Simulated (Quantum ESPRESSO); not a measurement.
# black arsenene, 1 layer: a series in strain along the second axis, part 2 of 6

What law, if any, do the results for black arsenene, 1 layer follow against strain along the second axis?

Quantum ESPRESSO 7.5; plane-wave DFT, PBE, GBRV ultrasoft pseudopotentials.

So far. Step 2 (Relaxing cell and ions of the reference):  The last row is no step: it is a fresh SCF in the final cell with a new plane-wave basis, -0 meV from the row before.

## Step 3: Relaxation with pw.x, -4 %

Contents of m0.relax.in:

```
&control
  prefix = 'm0.relax'
  outdir = './out'
  pseudo_dir = './pseudo'
  nstep = 40
  forc_conv_thr = 0.0003
  calculation = 'relax'
  tstress = .true.
/
&system
  ibrav = 0
  nat = 4
  ntyp = 1
  ecutwfc = 50
  ecutrho = 250
  occupations = 'smearing'
  smearing = 'fd'
  degauss = 0.002
/
&electrons
  conv_thr = 1e-09
  mixing_beta = 0.4
  electron_maxstep = 120
  mixing_mode = 'plain'
/
&ions
/
ATOMIC_SPECIES
  As  74.9216  as_pbe_v1.uspp.F.UPF
CELL_PARAMETERS angstrom
  4.75588071800000 0.00000000000000 0.00000000000000
  0.00000000000000 3.54444591456000 0.00000000000000
  0.00000000000000 0.00000000000000 17.48000000000000
ATOMIC_POSITIONS crystal
  As  0.070991666800 0.000000000000 0.431291237100
  As  0.429148043300 0.500000000000 0.431282668500
  As  0.570851956700 0.500000000000 0.568717331500
  As  0.929008333200 0.000000000000 0.568708762900
K_POINTS automatic
  8 8 1 0 0 0
```

Launch:

```sh
$ OMP_NUM_THREADS=1 mpirun -n 4 pw.x -nk 4 -in m0.relax.in > m0.relax.out
```

Log:

```text
[banner, memory and clock lines left out]
Program PWSCF v.7.5 starts
[citation notice left out]

[...]
Message from routine setup:
[...]
bravais-lattice index     =            0
     lattice parameter (alat)  =       8.9873  a.u.
     unit-cell volume          =    1988.4622 (a.u.)^3
     number of atoms/cell      =            4
     number of atomic types    =            1
     number of electrons       =        20.00
     number of Kohn-Sham states=           14
     kinetic-energy cutoff     =      50.0000  Ry
     charge density cutoff     =     250.0000  Ry
     scf convergence threshold =      1.0E-09
     mixing beta               =       0.4000
     number of iterations used =            8  plain     mixing
     energy convergence thresh.=      1.0E-04
     force convergence thresh. =      3.0E-04
     Exchange-correlation= SLA  PW   PBE  PBE
                           (   1   4   3   4   0   0   0)
     nstep                     =           40

[...]
PseudoPot. # 1 for As read from file:
     ./pseudo/as_pbe_v1.uspp.F.UPF
     Pseudo is Ultrasoft + core correction, Zval =  5.0
     Generated by new atomic code, or converted to UPF format
     Using radial grid of  875 points,  6 beta functions with:
                l(1) =   0
                l(2) =   0
                l(3) =   1
                l(4) =   1
                l(5) =   2
                l(6) =   2
     Q(r) pseudized with  8 coefficients,  rinner =    1.300   1.300   1.300
                                                       1.300   1.300

     atomic species   valence    mass     pseudopotential
     As                5.00    74.92160     As( 1.00)

      4 Sym. Ops., with inversion, found

[...]
number of k points=    25  Fermi-Dirac smearing, width (Ry)=  0.0020
[...]
Dense  grid:   132755 G-vectors     FFT dimensions: (  45,  36, 180)

     Smooth grid:    94927 G-vectors     FFT dimensions: (  45,  32, 150)

     Initial potential from superposition of free atoms

     starting charge      19.9990, renormalised to      20.0000

     negative rho (up, down):  1.295E-04 0.000E+00
     Starting wfcs are   16 randomized atomic wfcs

     per-process dynamical memory:    95.0 Mb

     Self-consistent Calculation

     iteration #  1     ecut=    50.00 Ry     beta= 0.40
     Davidson diagonalization with overlap
     ethr =  1.00E-02,  avg # of iterations =  2.1

     Threshold (ethr) on eigenvalues was too large:
     Diagonalizing with lowered threshold

     Davidson diagonalization with overlap
     ethr =  2.14E-04,  avg # of iterations =  2.9

     negative rho (up, down):  2.477E-05 0.000E+00

     total energy              =    -161.07089956 Ry
     estimated scf accuracy    <       0.04271542 Ry

     iteration #  2     ecut=    50.00 Ry     beta= 0.40
[...]
negative rho (up, down):  6.724E-05 0.000E+00

[...]
total energy              =    -161.06966109 Ry
     estimated scf accuracy    <       0.01283215 Ry

     iteration #  3     ecut=    50.00 Ry     beta= 0.40
[...]
negative rho (up, down):  9.356E-05 0.000E+00

[...]
total energy              =    -161.07071416 Ry
     estimated scf accuracy    <       0.00027771 Ry

     iteration #  4     ecut=    50.00 Ry     beta= 0.40
[...]
negative rho (up, down):  1.140E-04 0.000E+00

[...]
total energy              =    -161.07098565 Ry
     estimated scf accuracy    <       0.00007138 Ry

     iteration #  5     ecut=    50.00 Ry     beta= 0.40
[...]
negative rho (up, down):  1.262E-04 0.000E+00

[...]
total energy              =    -161.07098872 Ry
     estimated scf accuracy    <       0.00003098 Ry

     iteration #  6     ecut=    50.00 Ry     beta= 0.40
[...]
negative rho (up, down):  1.351E-04 0.000E+00

[...]
total energy              =    -161.07099408 Ry
     estimated scf accuracy    <       0.00000371 Ry

     iteration #  7     ecut=    50.00 Ry     beta= 0.40
[...]
negative rho (up, down):  1.402E-04 0.000E+00

[...]
total energy              =    -161.07099749 Ry
     estimated scf accuracy    <       0.00000142 Ry

     iteration #  8     ecut=    50.00 Ry     beta= 0.40
[...]
negative rho (up, down):  1.435E-04 0.000E+00

[...]
total energy              =    -161.07099790 Ry
     estimated scf accuracy    <       0.00000001 Ry

     iteration #  9     ecut=    50.00 Ry     beta= 0.40
[...]
negative rho (up, down):  1.455E-04 0.000E+00

[...]
total energy              =    -161.07099796 Ry
     estimated scf accuracy    <       0.00000006 Ry

     iteration # 10     ecut=    50.00 Ry     beta= 0.40
[...]
negative rho (up, down):  1.468E-04 0.000E+00

[...]
total energy              =    -161.07099796 Ry
     estimated scf accuracy    <          6.8E-09 Ry

     iteration # 11     ecut=    50.00 Ry     beta= 0.40
[...]
negative rho (up, down):  1.487E-04 0.000E+00

[...]
End of self-consistent calculation

          k = 0.0000 0.0000 0.0000 ( 11897 PWs)   bands (ev):

   -15.4196 -13.3893 -10.3628  -7.3058  -6.0065  -5.1239  -3.5780  -2.9839
    -2.0728  -1.2428  -0.5994   1.2315   1.7932   2.3630

          k = 0.0000 0.1677 0.0000 ( 11917 PWs)   bands (ev):

   -15.2567 -13.2170 -10.4898  -7.4956  -5.8637  -4.9733  -4.3026  -2.8788
    -2.8334  -1.3350  -0.4417   1.4212   2.4694   2.5415

[...]
the Fermi energy is    -0.8823 ev

!    total energy              =    -161.07099797 Ry
     estimated scf accuracy    <          8.3E-11 Ry
     smearing contrib. (-TS)   =      -0.00000005 Ry
     internal energy E=F+TS    =    -161.07099793 Ry

     The total energy is F=E-TS. E is the sum of the following terms:
     one-electron contribution =    -236.36513053 Ry
     hartree contribution      =     122.74805764 Ry
     xc contribution           =    -126.11936534 Ry
     ewald contribution        =      78.66544030 Ry

     convergence has been achieved in  11 iterations

     negative rho (up, down):  1.487E-04 0.000E+00

     Forces acting on atoms (cartesian axes, Ry/au):

     atom    1 type  1   force =    -0.00803292   -0.00000000   -0.00240233
     atom    2 type  1   force =     0.00794778   -0.00000000   -0.00228941
     atom    3 type  1   force =    -0.00794778   -0.00000000    0.00228941
     atom    4 type  1   force =     0.00803292   -0.00000000    0.00240233

     Total force =     0.016656     Total SCF correction =     0.000015

     Computing stress (Cartesian axis) and pressure

     negative rho (up, down):  1.487E-04 0.000E+00
          total   stress  (Ry/bohr**3)                   (kbar)     P=        9.71
   0.00005982   0.00000000   0.00000022            8.80        0.00        0.03
   0.00000000   0.00012810   0.00000000            0.00       18.84        0.00
   0.00000022   0.00000000   0.00001000            0.03        0.00        1.47

     BFGS Geometry Optimization
     Energy error            =      2.8E-04 Ry
     Gradient error          =      8.0E-03 Ry/Bohr

     number of scf cycles    =   1
     number of bfgs steps    =   0

     energy             new  =    -161.0709979737 Ry

     new trust radius        =       0.0083844443 bohr
     new conv_thr            =       0.0000000010 Ry

ATOMIC_POSITIONS (crystal)
As               0.0700978606       -0.0000000000        0.4312185107
As               0.4300323768        0.5000000000        0.4312133605
As               0.5699676232        0.5000000000        0.5687866395
As               0.9299021394       -0.0000000000        0.5687814893

[...]
NEW-OLD atomic charge density approx. for the potential

     negative rho (up, down):  1.482E-04 0.000E+00

     per-process dynamical memory:   101.7 Mb

[...]
!    total energy              =    -161.07122585 Ry
[...]
Total force =     0.010756     Total SCF correction =     0.000004
[...]
number of bfgs steps    =   1
[...]
energy             new  =    -161.0712258509 Ry
[...]
new trust radius        =       0.0092228888 bohr
[...]
!    total energy              =    -161.07136497 Ry
[...]
Total force =     0.004579     Total SCF correction =     0.000005
[...]
number of bfgs steps    =   2
[...]
energy             new  =    -161.0713649673 Ry
[...]
new trust radius        =       0.0067880569 bohr
[...]
!    total energy              =    -161.07139670 Ry
[...]
Total force =     0.001070     Total SCF correction =     0.000005
[...]
number of bfgs steps    =   3
[...]
energy             new  =    -161.0713967034 Ry
[...]
new trust radius        =       0.0006473315 bohr
[...]
!    total energy              =    -161.07139774 Ry
[...]
Total force =     0.000765     Total SCF correction =     0.000001
[...]
number of bfgs steps    =   4
[...]
energy             new  =    -161.0713977366 Ry
[...]
new trust radius        =       0.0007120646 bohr
[...]
Self-consistent Calculation

     iteration #  1     ecut=    50.00 Ry     beta= 0.40
     Davidson diagonalization with overlap
     ethr =  1.00E-06,  avg # of iterations =  2.0

     Threshold (ethr) on eigenvalues was too large:
     Diagonalizing with lowered threshold

     Davidson diagonalization with overlap
     ethr =  1.49E-10,  avg # of iterations =  7.3

     negative rho (up, down):  1.491E-04 0.000E+00

     total energy              =    -161.07139850 Ry
     estimated scf accuracy    <       0.00000002 Ry

[...]
iteration #  5     ecut=    50.00 Ry     beta= 0.40
[...]
negative rho (up, down):  1.492E-04 0.000E+00

[...]
End of self-consistent calculation

          k = 0.0000 0.0000 0.0000 ( 11897 PWs)   bands (ev):

   -15.3366 -13.2984 -10.3591  -7.3468  -5.9528  -5.1366  -3.4738  -3.0212
    -1.9606  -1.2711  -0.5919   1.3485   1.8855   2.3471

          k = 0.0000 0.1677 0.0000 ( 11917 PWs)   bands (ev):

   -15.1746 -13.1271 -10.4816  -7.5261  -5.8097  -4.9848  -4.1971  -2.9109
    -2.7233  -1.3594  -0.4337   1.4059   2.5679   2.5683

[...]
the Fermi energy is    -0.8687 ev

!    total energy              =    -161.07139850 Ry
     estimated scf accuracy    <          8.0E-12 Ry
     smearing contrib. (-TS)   =      -0.00000006 Ry
     internal energy E=F+TS    =    -161.07139845 Ry

     The total energy is F=E-TS. E is the sum of the following terms:
     one-electron contribution =    -235.64547099 Ry
     hartree contribution      =     122.40306130 Ry
     xc contribution           =    -126.09444025 Ry
     ewald contribution        =      78.26545149 Ry

     convergence has been achieved in   5 iterations

     negative rho (up, down):  1.492E-04 0.000E+00

     Forces acting on atoms (cartesian axes, Ry/au):

     atom    1 type  1   force =     0.00007489    0.00000000   -0.00015245
     atom    2 type  1   force =    -0.00011896   -0.00000000   -0.00015559
     atom    3 type  1   force =     0.00011896   -0.00000000    0.00015559
     atom    4 type  1   force =    -0.00007489    0.00000000    0.00015245

     Total force =     0.000367     Total SCF correction =     0.000005

     Computing stress (Cartesian axis) and pressure

     negative rho (up, down):  1.492E-04 0.000E+00
          total   stress  (Ry/bohr**3)                   (kbar)     P=        7.43
   0.00003349   0.00000000   0.00000012            4.93        0.00        0.02
   0.00000000   0.00011793   0.00000000            0.00       17.35        0.00
   0.00000012   0.00000000   0.00000002            0.02        0.00        0.00

     Energy error            =      7.7E-07 Ry
     Gradient error          =      1.6E-04 Ry/Bohr

     bfgs converged in   6 scf cycles and   5 bfgs steps
     (criteria: energy <  1.0E-04 Ry, force <  3.0E-04 Ry/Bohr)

     End of BFGS Geometry Optimization

     Final energy             =    -161.0713985046 Ry

     File ./out/m0.relax.bfgs deleted, as requested
Begin final coordinates

ATOMIC_POSITIONS (crystal)
As               0.0684695523        0.0000000000        0.4309855342
As               0.4316116337        0.5000000000        0.4309867989
As               0.5683883663        0.5000000000        0.5690132011
As               0.9315304477        0.0000000000        0.5690144658
End final coordinates

[...]
```

It took 2.3 min on 4 MPI ranks of Arm Neoverse V1, shared host; peak memory 0.87 GiB; 9.2 min of CPU time.

Relaxation path:

```
step  energy less that of the first step (eV)  largest force (eV/Å)
   1                                   0.0000                0.2156
   2                                  -0.0031                0.1395
   3                                  -0.0050                0.0598
   4                                  -0.0054                0.0140
   5                                  -0.0054                0.0102
   6                                  -0.0054                0.0050
```

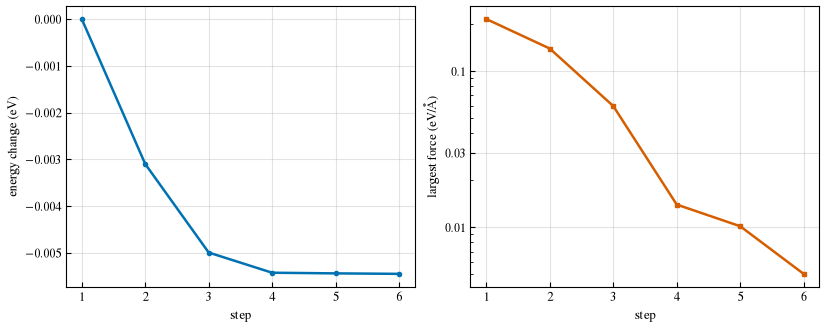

Energy and largest force along the relaxation.

The atoms that moved most (Å):

| atom | dx | dy | dz | length |
| --- | --- | --- | --- | --- |
| As4 | 0.012 | 0.000 | 0.005 | 0.013 |
| As1 | -0.012 | 0.000 | -0.005 | 0.013 |
| As2 | 0.012 | 0.000 | -0.005 | 0.013 |
| As3 | -0.012 | 0.000 | 0.005 | 0.013 |

Final coordinates:

```xyz
4
Lattice="4.7559 0.0000 0.0000 0.0000 3.5444 0.0000 0.0000 0.0000 17.4800" Properties=species:S:1:pos:R:3
As    0.3256    0.0000    7.5336
As    2.0527    1.7722    7.5336
As    2.7032    1.7722    9.9464
As    4.4302    0.0000    9.9464
```

The relaxation lowers the energy by 1 meV an atom.

Read from the output:

* free energy: -2191.4880 eV
* Fermi energy: -0.8687 eV

## Step 4: Ground state, -4 %

The self-consistent run of this member.

Contents of m0.scf.in:

```
&control
  prefix = 'm0.scf'
  outdir = './out'
  pseudo_dir = './pseudo'
  calculation = 'scf'
  tprnfor = .true.
/
&system
  ibrav = 0
  nat = 4
  ntyp = 1
  ecutwfc = 40
  ecutrho = 200
  occupations = 'smearing'
  smearing = 'fd'
  degauss = 0.002
  nbnd = 14
/
&electrons
  conv_thr = 1e-09
  mixing_beta = 0.4
  electron_maxstep = 120
  mixing_mode = 'plain'
/
ATOMIC_SPECIES
  As  74.9216  as_pbe_v1.uspp.F.UPF
CELL_PARAMETERS angstrom
  4.75588071800000 0.00000000000000 0.00000000000000
  0.00000000000000 3.54444591456000 0.00000000000000
  0.00000000000000 0.00000000000000 17.48000000000000
ATOMIC_POSITIONS crystal
  As  0.068469552300 0.000000000000 0.430985534200
  As  0.431611633700 0.500000000000 0.430986798900
  As  0.568388366300 0.500000000000 0.569013201100
  As  0.931530447700 0.000000000000 0.569014465800
K_POINTS automatic
  8 8 1 0 0 0
```

Launch:

```sh
$ OMP_NUM_THREADS=1 mpirun -n 4 pw.x -nk 4 -in m0.scf.in > m0.scf.out
```

Log:

```text
[banner, memory and clock lines left out]
Program PWSCF v.7.5 starts
[citation notice left out]

[...]
Message from routine setup:
[...]
bravais-lattice index     =            0
     lattice parameter (alat)  =       8.9873  a.u.
     unit-cell volume          =    1988.4622 (a.u.)^3
     number of atoms/cell      =            4
     number of atomic types    =            1
     number of electrons       =        20.00
     number of Kohn-Sham states=           14
     kinetic-energy cutoff     =      40.0000  Ry
     charge density cutoff     =     200.0000  Ry
     scf convergence threshold =      1.0E-09
     mixing beta               =       0.4000
     number of iterations used =            8  plain     mixing
     Exchange-correlation= SLA  PW   PBE  PBE
                           (   1   4   3   4   0   0   0)

[...]
PseudoPot. # 1 for As read from file:
     ./pseudo/as_pbe_v1.uspp.F.UPF
     Pseudo is Ultrasoft + core correction, Zval =  5.0
     Generated by new atomic code, or converted to UPF format
     Using radial grid of  875 points,  6 beta functions with:
                l(1) =   0
                l(2) =   0
                l(3) =   1
                l(4) =   1
                l(5) =   2
                l(6) =   2
     Q(r) pseudized with  8 coefficients,  rinner =    1.300   1.300   1.300
                                                       1.300   1.300

     atomic species   valence    mass     pseudopotential
     As                5.00    74.92160     As( 1.00)

      4 Sym. Ops., with inversion, found

[...]
number of k points=    25  Fermi-Dirac smearing, width (Ry)=  0.0020
[...]
Dense  grid:    94927 G-vectors     FFT dimensions: (  45,  32, 150)

     Smooth grid:    67991 G-vectors     FFT dimensions: (  40,  27, 135)

     Initial potential from superposition of free atoms

     starting charge      19.9990, renormalised to      20.0000

     negative rho (up, down):  1.562E-04 0.000E+00
     Starting wfcs are   16 randomized atomic wfcs

     per-process dynamical memory:    69.9 Mb

     Self-consistent Calculation

     iteration #  1     ecut=    40.00 Ry     beta= 0.40
     Davidson diagonalization with overlap
     ethr =  1.00E-02,  avg # of iterations =  2.1

     Threshold (ethr) on eigenvalues was too large:
     Diagonalizing with lowered threshold

     Davidson diagonalization with overlap
     ethr =  2.08E-04,  avg # of iterations =  2.8

     negative rho (up, down):  2.358E-04 0.000E+00

     total energy              =    -161.07119259 Ry
     estimated scf accuracy    <       0.04194509 Ry

     iteration #  2     ecut=    40.00 Ry     beta= 0.40
[...]
negative rho (up, down):  3.378E-04 0.000E+00

[...]
total energy              =    -161.06997855 Ry
     estimated scf accuracy    <       0.01254315 Ry

     iteration #  3     ecut=    40.00 Ry     beta= 0.40
[...]
negative rho (up, down):  3.542E-04 0.000E+00

[...]
total energy              =    -161.07086286 Ry
     estimated scf accuracy    <       0.00028035 Ry

     iteration #  4     ecut=    40.00 Ry     beta= 0.40
[...]
negative rho (up, down):  3.618E-04 0.000E+00

[...]
total energy              =    -161.07104665 Ry
     estimated scf accuracy    <       0.00005794 Ry

     iteration #  5     ecut=    40.00 Ry     beta= 0.40
[...]
negative rho (up, down):  3.662E-04 0.000E+00

[...]
total energy              =    -161.07106061 Ry
     estimated scf accuracy    <       0.00001628 Ry

     iteration #  6     ecut=    40.00 Ry     beta= 0.40
[...]
negative rho (up, down):  3.710E-04 0.000E+00

[...]
total energy              =    -161.07106407 Ry
     estimated scf accuracy    <       0.00000370 Ry

     iteration #  7     ecut=    40.00 Ry     beta= 0.40
[...]
negative rho (up, down):  3.736E-04 0.000E+00

[...]
total energy              =    -161.07106574 Ry
     estimated scf accuracy    <       0.00000109 Ry

     iteration #  8     ecut=    40.00 Ry     beta= 0.40
[...]
negative rho (up, down):  3.759E-04 0.000E+00

[...]
total energy              =    -161.07106596 Ry
     estimated scf accuracy    <       0.00000007 Ry

     iteration #  9     ecut=    40.00 Ry     beta= 0.40
[...]
negative rho (up, down):  3.772E-04 0.000E+00

[...]
total energy              =    -161.07106602 Ry
     estimated scf accuracy    <          1.3E-09 Ry

     iteration # 10     ecut=    40.00 Ry     beta= 0.40
[...]
negative rho (up, down):  3.793E-04 0.000E+00

[...]
End of self-consistent calculation

          k = 0.0000 0.0000 0.0000 (  8485 PWs)   bands (ev):

   -15.3373 -13.2986 -10.3589  -7.3460  -5.9529  -5.1364  -3.4741  -3.0209
    -1.9608  -1.2705  -0.5917   1.3480   1.8849   2.3471

          k = 0.0000 0.1677 0.0000 (  8477 PWs)   bands (ev):

   -15.1752 -13.1273 -10.4815  -7.5253  -5.8099  -4.9846  -4.1973  -2.9105
    -2.7234  -1.3589  -0.4335   1.4059   2.5674   2.5679

[...]
the Fermi energy is    -0.8683 ev

!    total energy              =    -161.07106603 Ry
     estimated scf accuracy    <          8.6E-10 Ry
     smearing contrib. (-TS)   =      -0.00000006 Ry
     internal energy E=F+TS    =    -161.07106597 Ry

     The total energy is F=E-TS. E is the sum of the following terms:
     one-electron contribution =    -235.64160933 Ry
     hartree contribution      =     122.40229969 Ry
     xc contribution           =    -126.09720778 Ry
     ewald contribution        =      78.26545145 Ry

     convergence has been achieved in  10 iterations

     negative rho (up, down):  3.793E-04 0.000E+00

     Forces acting on atoms (cartesian axes, Ry/au):

     atom    1 type  1   force =    -0.00005057    0.00000000   -0.00024979
     atom    2 type  1   force =     0.00000530   -0.00000000   -0.00025319
     atom    3 type  1   force =    -0.00000530   -0.00000000    0.00025319
     atom    4 type  1   force =     0.00005057    0.00000000    0.00024979

     Total force =     0.000508     Total SCF correction =     0.000045

[...]
```

The job ended after 24 s (4 MPI ranks; peak memory 0.65 GiB).

Numbers from this step:

| Quantity | Value |
| --- | --- |
| free energy | -2191.4835 eV |
| Fermi energy | -0.8683 eV |
| valence top, on the run's zero | -1.164 eV |
| conduction bottom, on the run's zero | -0.5917 eV |
| gap by band count | 0.5722 eV |

(Part 2 of 6 ends here.)

[Logs are printed without paths, hosts, clocks, repeated set-up lines and the standing remarks that a program may print on its own settings, such as how far it seeks lower states.]

[Hosts, paths, dates, database ids (printed as entryN), source tags and the programs' standing remarks are cut or masked in the printed files.]

[Maps of the electrostatic potential energy from the unnamed code leave out the sawtooth potential of an applied field or a dipole correction, so their vacuum need not be flat; planar profiles and work functions include it.]
